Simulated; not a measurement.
# EuFe$_{2}$P$_{2}$: geometry relaxation (part 1 of 3)

EuFe$_{2}$P$_{2}$ (I4/mmm, 5 atoms in the cell), computed with DFT PBE, scalar-relativistic, plane waves, PAW, spin-polarised.

Figures and captions count atoms from 1; the log counts them from 0 in places.

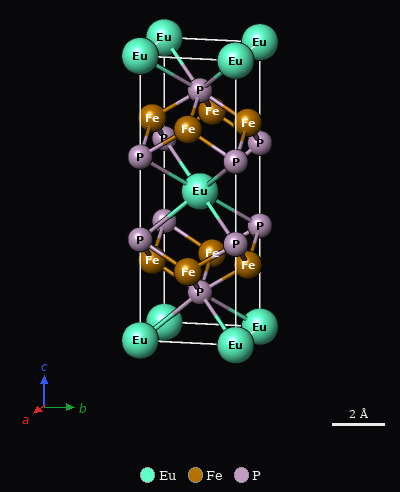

The starting structure (ball-and-stick view of the cell 2 times as large as that of the calculation, set on its symmetry axes, seen slightly off an axis).

**Input file**
```yaml
crystal:
  lattice:
    - [-1.9089, 1.9089, 5.6186]
    - [1.9089, -1.9089, 5.6186]
    - [1.9089, 1.9089, -5.6186]
  atoms:
    - { symbol: Eu, position: [0.0, 0.0, 0.0], spin: 7.0 }
    - { symbol: Fe, position: [0.25, 0.75, 0.5], spin: 2.5 }
    - { symbol: Fe, position: [0.75, 0.25, 0.5], spin: 2.5 }
    - { symbol: P, position: [0.3548, 0.3548, 0.0] }
    - { symbol: P, position: [0.6452, 0.6452, 0.0] }
basis:
  ecutwfc: 420
  ecutrho_ratio: 4
kpoints:
  mp_grid: { grid: [8, 8, 8] }
hamiltonian:
  xc: pbe
scf:
  occupations: { method: gaussian, width: 0.05 }
output:
  forces: true
  stress: true
  eigenvalues: true
  populations: true
magnetization:
  spin_polarized: true
relax:
  f_tol: 0.03
  max_steps: 60
  cell: { stress_tol: 0.3 }
```

Command:
```bash
dft run input.yaml --threads 2 --pin off --max-ram 5120MiB --backend cpu --events-out ev --progress --plain --runs-dir out
```

**The program's output**
```
basis.fft_grid_basis auto: the FFT boxes are laid along the combinations [[1, 0, 1], [0, 1, 1], [0, 0, 1]] of the cell's own vectors, 3.818, 3.818 and 6.233 Å long. The dense box has 27×27×45 points. Along the cell's own vectors, as sized, it would have 45×45×45, 2.78 times as many. Of the 16 symmetry operations that the crystal satisfies within crystal.symmetry.tolerance (time reversal apart; of a slab, those that keep its plane) the dense box along the cell's own vectors carries 16, and the one as laid loses 12 of those. basis.fft_grid_basis: typed keeps the cell's own vectors: state it where this run's energies or levels are differenced outside the engine with another run's, or held beside a run that keeps those vectors.
Eu: projections on atomic orbitals take those of the free atom [Kr 4d10] 4f7 5s2 5p6 5d0 6s2, of charge +0.00 (hamiltonian.pseudopotentials.projection_atoms); the dataset's partial waves leave at most 1.0e-3 of an orbital's norm unspanned inside its sphere
Engine: dft, x86_64-unknown-linux-gnu
Pseudopotentials: kind: paw
Pseudopotential: Eu, paw, valence charge 17, recommended cutoff 420 eV (normal), Eu.paw
Pseudopotential: Fe, paw, valence charge 16, recommended cutoff 420 eV (normal), Fe.paw
Pseudopotential: P, paw, valence charge 5, recommended cutoff 420 eV (normal), P.paw
Functional definition: PBE
  parameter kappa = 0.804
  parameter beta = 0.06672455060314922
  exchange = pbe_x(kappa = kappa, mu = beta*pi^2/3)
  correlation = pbe_c(beta = beta)
Crystal: 5 atoms, lattice volume = 81.894 Å³
Basis set: ecut = 420 eV, 1615 PW (Γ), FFT grids on a1+a3, a2+a3, a3, exchange–correlation on 54×54×90 points (8 copies of the dense FFT grid, shifted against one another)
Bands: 43, of which v1, the nominal top of the filled ones, is band 30 counted from 1 (29 counted from 0)
Symmetry: 16 space group operations
Space group: I4/mmm (ITA 139), of the structure as read, at distance tolerance 4.3e-5 Å
Magnetic group: BNS 139.531 (UNI 1191), of the structure as read, at distance tolerance 4.3e-5 Å
k-points: 59 of 512
Non-local potential: Eu, projectors of the file, l = 0: 3, l = 1: 2, l = 2: 2, l = 3: 3
Non-local potential: Fe, projectors of the file, l = 0: 3, l = 1: 2, l = 2: 3, l = 3: 1
Non-local potential: P, projectors of the file, l = 0: 2, l = 1: 2, l = 2: 2
PAW form: soft (Blöchl's): semilocal exchange-correlation on the pseudo side does not see the compensation charge
PAW one-centre angular grid: Eu, 590 points (default); XC on 64 Gauss nodes
PAW one-centre angular grid: Fe, 590 points (default); XC on 64 Gauss nodes
PAW one-centre angular grid: P, 110 points (default); XC on 64 Gauss nodes
Initial density: superposition of atomic densities (chi_scale 0.1, normalization cell)
Starting moments: Σ|m| = 12 μB on 3 of 5 sites
Initial wavefunctions: pseudopotential atomic-orbital guess
Functional: x = pbe(κ = 0.804, μ = 0.2195149727645171), c = pbe(β = 0.06672455060314922)
SCF iter   1: F=—  HF=-19240.585631 eV  |F-HF|=—  |Δ(HF+E_count)|=         —  Δρ=3.68e-2 (↑3.68e-2 ↓3.31e-2)  dr2=2.33e0  dr2_m=2.77e-1  M=11.000 μB ∫|m|=11.290 μB  β_m=0.30  ethr=3.10e-3  ⟨swp⟩=6.6  Hψ=20728  notcnv=0
Mixer restart at iter 1: flushing history
preconditioner: auto → Kerker (q_TF=auto, 2.583 Å⁻¹)  [metal: Δε(μ)=0.006 eV  Ē_g=9.345 eV  σ=0.050 eV  W_gap=0.07  n_scr=32 (ndim 8)  ℏωp=26.3 eV  f_vac=0.000  D(μ)=9.76/eV (n_scr^D=136)]
spin=Collinear: Kerker preconditioning applied to the charge; magnetization (m = ρ↑ − ρ↓) channel mixes plain (no charge-response kernel on spin).
SCF iter   2: F=—  HF=-19240.233669 eV  |F-HF|=—  |Δ(HF+E_count)|=   3.52e-1  Δρ=1.99e-2 (↑1.76e-2 ↓1.99e-2)  dr2=1.28e0  dr2_m=1.46e-1  M=10.807 μB ∫|m|=11.144 μB  β_m=0.38  ethr=3.10e-3  ⟨swp⟩=2.3  Hψ=8267  notcnv=0  defer=343
SCF iter   3: F=—  HF=-19241.235770 eV  |F-HF|=—  |Δ(HF+E_count)|=    1.00e0  Δρ=2.03e-2 (↑1.33e-2 ↓2.03e-2)  dr2=1.35e0  dr2_m=1.29e-1  M=10.565 μB ∫|m|=10.951 μB  β_m=0.44  ethr=2.18e-3  ⟨swp⟩=2.0  Hψ=6277  notcnv=0  defer=346
SCF iter   4: F=—  HF=-19242.360236 eV  |F-HF|=—  |Δ(HF+E_count)|=    1.12e0  Δρ=1.73e-2 (↑1.17e-2 ↓1.73e-2)  dr2=7.26e-1  dr2_m=1.22e-1  M=10.163 μB ∫|m|=10.602 μB  β_m=0.22  ethr=2.18e-3  ⟨swp⟩=2.7  Hψ=7351  notcnv=0  defer=359
SCF iter   5: F=—  HF=-19242.555993 eV  |F-HF|=—  |Δ(HF+E_count)|=   1.96e-1  Δρ=1.86e-2 (↑1.86e-2 ↓8.73e-3)  dr2=2.66e-1  dr2_m=1.03e-1  M=9.949 μB ∫|m|=10.389 μB  β_m=0.49  ethr=1.23e-3  ⟨swp⟩=2.1  Hψ=7439  notcnv=0  defer=374
SCF iter   6: F=—  HF=-19243.566051 eV  |F-HF|=—  |Δ(HF+E_count)|=         —  Δρ=8.05e-2 (↑8.05e-2 ↓6.15e-2)  dr2=3.26e-1  dr2_m=3.72e0  M=7.557 μB ∫|m|=7.972 μB  β_m=1.00  ethr=4.51e-4  ⟨swp⟩=2.8  Hψ=8546  notcnv=0  defer=372
Mixer restart at iter 6: flushing history
SCF iter   7: F=—  HF=-19243.397711 eV  |F-HF|=—  |Δ(HF+E_count)|=   1.68e-1  Δρ=4.93e-2 (↑1.17e-2 ↓4.93e-2)  dr2=2.58e0  dr2_m=3.56e-1  M=6.920 μB ∫|m|=7.201 μB  β_m=0.89  ethr=8.47e-5  ⟨swp⟩=3.9  Hψ=13464  notcnv=1  defer=402
SCF iter   8: F=—  HF=-19244.118159 eV  |F-HF|=—  |Δ(HF+E_count)|=   7.20e-1  Δρ=5.34e-2 (↑5.34e-2 ↓3.39e-2)  dr2=3.86e0  dr2_m=9.96e-2  M=6.929 μB ∫|m|=7.159 μB  β_m=0.57  ethr=8.47e-5  ⟨swp⟩=4.8  Hψ=17258  notcnv=0  defer=432
SCF iter   9: F=—  HF=-19243.326204 eV  |F-HF|=—  |Δ(HF+E_count)|=   7.92e-1  Δρ=9.94e-3 (↑9.24e-3 ↓9.94e-3)  dr2=7.45e-2  dr2_m=6.51e-2  M=6.843 μB ∫|m|=7.075 μB  β_m=0.83  ethr=8.47e-5  ⟨swp⟩=4.9  Hψ=16132  notcnv=0  defer=415
SCF iter  10: F=—  HF=-19243.305148 eV  |F-HF|=—  |Δ(HF+E_count)|=   2.11e-2  Δρ=4.36e-3 (↑4.36e-3 ↓3.48e-3)  dr2=3.46e-2  dr2_m=8.59e-4  M=6.762 μB ∫|m|=7.092 μB  β_m=0.67  ethr=8.47e-5  ⟨swp⟩=3.0  Hψ=10208  notcnv=0  defer=395
SCF iter  11: F=—  HF=-19243.304883 eV  |F-HF|=—  |Δ(HF+E_count)|=   2.65e-4  Δρ=2.29e-3 (↑2.29e-3 ↓1.75e-3)  dr2=1.06e-2  dr2_m=3.07e-4  M=6.763 μB ∫|m|=7.110 μB  β_m=0.84  ethr=5.87e-5  ⟨swp⟩=2.5  Hψ=7601  notcnv=0  defer=395
SCF iter  12: F=—  HF=-19243.311866 eV  |F-HF|=—  |Δ(HF+E_count)|=   6.98e-3  Δρ=1.54e-3 (↑1.54e-3 ↓9.69e-4)  dr2=6.36e-3  dr2_m=8.91e-5  M=6.771 μB ∫|m|=7.126 μB  β_m=0.89  ethr=1.80e-5  ⟨swp⟩=2.0  Hψ=7375  notcnv=0  defer=395
SCF iter  13: F=—  HF=-19243.311661 eV  |F-HF|=—  |Δ(HF+E_count)|=   2.05e-4  Δρ=4.23e-4 (↑4.23e-4 ↓1.49e-4)  dr2=3.32e-4  dr2_m=2.51e-5  M=6.766 μB ∫|m|=7.128 μB  β_m=0.94  ethr=1.08e-5  ⟨swp⟩=1.8  Hψ=6381  notcnv=0  defer=394
SCF iter  14: F=—  HF=-19243.311801 eV  |F-HF|=—  |Δ(HF+E_count)|=   1.39e-4  Δρ=8.46e-5 (↑8.46e-5 ↓7.74e-5)  dr2=2.49e-5  dr2_m=2.72e-7  M=6.767 μB ∫|m|=7.132 μB  β_m=0.97  ethr=5.63e-7  ⟨swp⟩=2.0  Hψ=8524  notcnv=0  defer=394
SCF iter  15: F=—  HF=-19243.310871 eV  |F-HF|=—  |Δ(HF+E_count)|=   9.30e-4  Δρ=3.24e-5 (↑3.24e-5 ↓1.69e-5)  dr2=1.77e-6  dr2_m=1.30e-7  M=6.767 μB ∫|m|=7.131 μB  β_m=0.99  ethr=4.22e-8  ⟨swp⟩=2.0  Hψ=7628  notcnv=0  defer=394
SCF iter  16: F=—  HF=-19243.310872 eV  |F-HF|=—  |Δ(HF+E_count)|=   1.15e-6  Δρ=2.02e-5 (↑2.02e-5 ↓1.42e-5)  dr2=1.21e-6  dr2_m=1.35e-8  M=6.767 μB ∫|m|=7.131 μB  β_m=0.99  ethr=3.01e-9  ⟨swp⟩=2.0  Hψ=7624  notcnv=0  defer=394
SCF iter  17: F=—  HF=-19243.310872 eV  |F-HF|=—  |Δ(HF+E_count)|=   1.63e-9  Δρ=6.72e-6 (↑6.72e-6 ↓6.10e-6)  dr2=1.48e-7  dr2_m=7.78e-10  M=6.767 μB ∫|m|=7.131 μB  β_m=0.93  ethr=2.04e-9  ⟨swp⟩=1.8  Hψ=5793  notcnv=0  defer=394
SCF iter  18: F=-19243.310872 eV  HF=-19243.310872 eV  |F-HF|=1.01e-8  |Δ(HF+E_count)|=   1.41e-8  Δρ=3.43e-6 (↑3.43e-6 ↓7.82e-7)  dr2=1.09e-8  dr2_m=2.12e-9  M=6.767 μB ∫|m|=7.131 μB  ethr=1.69e-10  ⟨swp⟩=11.6  Hψ=25841  notcnv=0
SCF 1 converged in 18 iterations: F = -19243.310872 eV  dr2 = 1.09e-8
  greatest PAW one-centre occupation: 1.000 electrons in one spin orbital (limit 2), on the Fe atom at site 2 (counted from 0), in its partial waves of l = 0
relax step   1: F+E_penalty+E_count = -19243.31087188 eV  Δ(F+E_penalty+E_count) = +0.000e0 eV  max|allowed force component| = 9.672e-1 eV/Å  Δτ_max = 0.0000 Å  P = -6.960 GPa  Ω = 81.894 Å³  (18 SCF iters, dr2 threshold 1.00e-7 eV, accepted)
Crystal: 5 atoms, lattice volume = 77.807 Å³
Basis set: ecut = 420 eV, 1519 PW (Γ), FFT grids on a1+a3, a2+a3, a3, exchange–correlation on 54×54×90 points (8 copies of the dense FFT grid, shifted against one another)
Initial density: handed on by an earlier stage of this run
Starting moments: Σ|m| = 12 μB on 3 of 5 sites; this step starts from the density that it was given
Initial wavefunctions: those handed on with the density
iter 1 solved again at ethr=8.81e-5 eV; its pass at ethr=3.10e-3 eV (dr2=5.20e-2 eV) is discarded
SCF iter   1: F=—  HF=-19243.409080 eV  |F-HF|=—  |Δ(HF+E_count)|=         —  Δρ=9.37e-3 (↑9.37e-3 ↓8.97e-3)  dr2=5.57e-2  dr2_m=4.33e-2  M=6.866 μB ∫|m|=7.082 μB  β_m=0.30  ethr=8.81e-5  ⟨swp⟩=2.1  Hψ=27880  notcnv=0
preconditioner: auto → Kerker (q_TF=auto, 2.605 Å⁻¹)  [metal: Δε(μ)=0.002 eV  Ē_g=9.105 eV  σ=0.050 eV  W_gap=0.02  n_scr=24 (ndim 8)  ℏωp=27.0 eV  f_vac=0.000  D(μ)=4.28/eV (n_scr^D=32)]
spin=Collinear: Kerker preconditioning applied to the charge; magnetization (m = ρ↑ − ρ↓) channel mixes plain (no charge-response kernel on spin).
SCF iter   2: F=—  HF=-19243.407464 eV  |F-HF|=—  |Δ(HF+E_count)|=   1.62e-3  Δρ=6.43e-3 (↑5.95e-3 ↓6.43e-3)  dr2=1.33e-2  dr2_m=2.46e-2  M=6.828 μB ∫|m|=7.083 μB  β_m=0.44  ethr=8.81e-5  ⟨swp⟩=2.0  Hψ=8226  notcnv=0
SCF iter   3: F=—  HF=-19243.426280 eV  |F-HF|=—  |Δ(HF+E_count)|=   1.88e-2  Δρ=3.85e-3 (↑3.36e-3 ↓3.85e-3)  dr2=7.05e-3  dr2_m=8.37e-3  M=6.786 μB ∫|m|=7.091 μB  β_m=0.72  ethr=2.25e-5  ⟨swp⟩=2.0  Hψ=9150  notcnv=0
SCF iter   4: F=—  HF=-19243.435677 eV  |F-HF|=—  |Δ(HF+E_count)|=   9.40e-3  Δρ=1.71e-3 (↑1.00e-3 ↓1.71e-3)  dr2=8.03e-3  dr2_m=3.62e-4  M=6.733 μB ∫|m|=7.102 μB  β_m=0.81  ethr=1.19e-5  ⟨swp⟩=2.0  Hψ=8869  notcnv=0
SCF iter   5: F=—  HF=-19243.435452 eV  |F-HF|=—  |Δ(HF+E_count)|=   2.25e-4  Δρ=6.65e-4 (↑6.65e-4 ↓2.31e-4)  dr2=3.72e-4  dr2_m=9.18e-5  M=6.730 μB ∫|m|=7.111 μB  β_m=0.70  ethr=1.19e-5  ⟨swp⟩=2.1  Hψ=8939  notcnv=0
SCF iter   6: F=—  HF=-19243.435197 eV  |F-HF|=—  |Δ(HF+E_count)|=   2.55e-4  Δρ=5.07e-4 (↑5.07e-4 ↓3.12e-4)  dr2=4.27e-4  dr2_m=1.36e-5  M=6.727 μB ∫|m|=7.112 μB  β_m=0.80  ethr=6.31e-7  ⟨swp⟩=2.0  Hψ=9052  notcnv=0  defer=2
SCF iter   7: F=—  HF=-19243.435272 eV  |F-HF|=—  |Δ(HF+E_count)|=   7.53e-5  Δρ=2.03e-4 (↑2.03e-4 ↓1.98e-4)  dr2=1.23e-4  dr2_m=1.01e-6  M=6.728 μB ∫|m|=7.116 μB  β_m=0.83  ethr=6.31e-7  ⟨swp⟩=2.0  Hψ=7478  notcnv=0  defer=2
SCF iter   8: F=—  HF=-19243.435275 eV  |F-HF|=—  |Δ(HF+E_count)|=   3.20e-6  Δρ=3.57e-5 (↑3.57e-5 ↓2.92e-5)  dr2=1.47e-6  dr2_m=1.92e-7  M=6.728 μB ∫|m|=7.116 μB  β_m=0.92  ethr=2.08e-7  ⟨swp⟩=2.0  Hψ=6379  notcnv=0  defer=2
SCF iter   9: F=—  HF=-19243.435277 eV  |F-HF|=—  |Δ(HF+E_count)|=   1.49e-6  Δρ=3.27e-5 (↑3.27e-5 ↓1.80e-5)  dr2=1.95e-6  dr2_m=6.89e-8  M=6.729 μB ∫|m|=7.117 μB  β_m=0.92  ethr=2.50e-9  ⟨swp⟩=2.0  Hψ=7620  notcnv=0  defer=2
SCF iter  10: F=—  HF=-19243.435277 eV  |F-HF|=—  |Δ(HF+E_count)|=   3.99e-7  Δρ=9.12e-6 (↑9.12e-6 ↓2.15e-6)  dr2=1.14e-7  dr2_m=1.17e-8  M=6.729 μB ∫|m|=7.117 μB  β_m=0.96  ethr=2.50e-9  ⟨swp⟩=2.0  Hψ=7493  notcnv=0  defer=2
SCF iter  11: F=-19243.435277 eV  HF=-19243.435277 eV  |F-HF|=2.03e-7  |Δ(HF+E_count)|=   1.09e-8  Δρ=1.41e-5 (↑1.41e-5 ↓3.32e-6)  dr2=1.98e-7  dr2_m=3.39e-8  M=6.728 μB ∫|m|=7.117 μB  ethr=1.93e-10  ⟨swp⟩=5.3  Hψ=20753  notcnv=0
the search or the solves at the SCF's close seem to have found levels that the self-consistency loop had missed (the run counts 1). By its estimate they hold under 1e-12 electrons; where the run keeps them, the occupations were computed again with them
SCF 2 converged in 11 iterations: F = -19243.435277 eV  dr2 = 1.98e-7
relax step   2: F+E_penalty+E_count = -19243.43527686 eV  Δ(F+E_penalty+E_count) = -1.244e-1 eV  max|allowed force component| = 5.734e-1 eV/Å  Δτ_max = 0.0107 Å  P = -2.432 GPa  Ω = 77.807 Å³  energy of the carried Pulay correction = +1.689e-3 eV  (11 SCF iters, dr2 threshold 5.00e-7 eV, accepted)
Crystal: 5 atoms, lattice volume = 76.836 Å³
Basis set: ecut = 420 eV, 1501 PW (Γ), FFT grids on a1+a3, a2+a3, a3, exchange–correlation on 54×54×90 points (8 copies of the dense FFT grid, shifted against one another)
iter 1 solved again at ethr=1.59e-5 eV; its pass at ethr=3.10e-3 eV (dr2=9.40e-3 eV) is discarded
```

Run time: the PBE cell relaxation behind this (5 atoms in its input) took 3.2 min of wall time on 2 threads of AMD EPYC (Zen 3), with a peak memory of 0.65 GiB. The host was shared with other jobs. The program was a development build.
